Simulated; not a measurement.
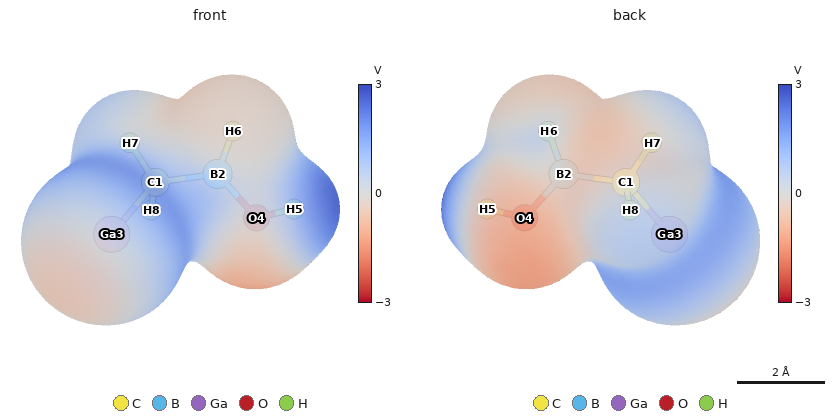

CH4BGaO. The electrostatic potential painted on the density surface at 0.002 e/bohr³, seen from the front and from behind; red is negative and blue positive.

Geometry: B3LYP-D3(BJ)/def2-SVP.

The calculation used isolated molecule in a Gaussian basis; Kohn-Sham density functional theory, functional PBE0.

The calculation's input:

```
crystal:
  periodic: [false, false, false]
  atoms:
    - {symbol: C, position_ang: [-0.103331, 1.069884, -0.248676]}
    - {symbol: B, position_ang: [-0.153944, -0.415452, -0.619479]}
    - {symbol: Ga, position_ang: [0.339420, 1.256751, 1.779776]}
    - {symbol: O, position_ang: [-1.259231, -1.152906, -0.274278]}
    - {symbol: H, position_ang: [-1.177780, -2.082571, -0.514966]}
    - {symbol: H, position_ang: [0.792413, -0.990981, -1.127123]}
    - {symbol: H, position_ang: [0.638740, 1.675161, -0.795588]}
    - {symbol: H, position_ang: [-1.092608, 1.568194, -0.252587]}
basis:
  gaussian: {orbitals: def2-TZVPD}
output: {forces: true, orbitals: {seedname: orbitals}}
hamiltonian: {xc: {name: PBE0}}
```

Launched as:

```sh
dft run input.yaml --threads 2 --pin off --max-ram 4350MiB --events-out events.jsonl --progress --plain --runs-dir runs
```

Q: Describe the electrostatic potential map.

A: The most negative region (about −1.3 V, or −30 kcal/mol for a unit charge) lies over O4, the most positive (about +2.5 V, or +58 kcal/mol for a unit charge) over H5. O4 is a likely acceptor of a hydrogen bond.

Q: How polar is the molecule by this calculation?

A: Its dipole moment is 0.53 D.

Run time: the run behind this (8 atoms in its input) took 6 s on 2 threads of Arm Neoverse V1. The host was shared, and the program was a development build.
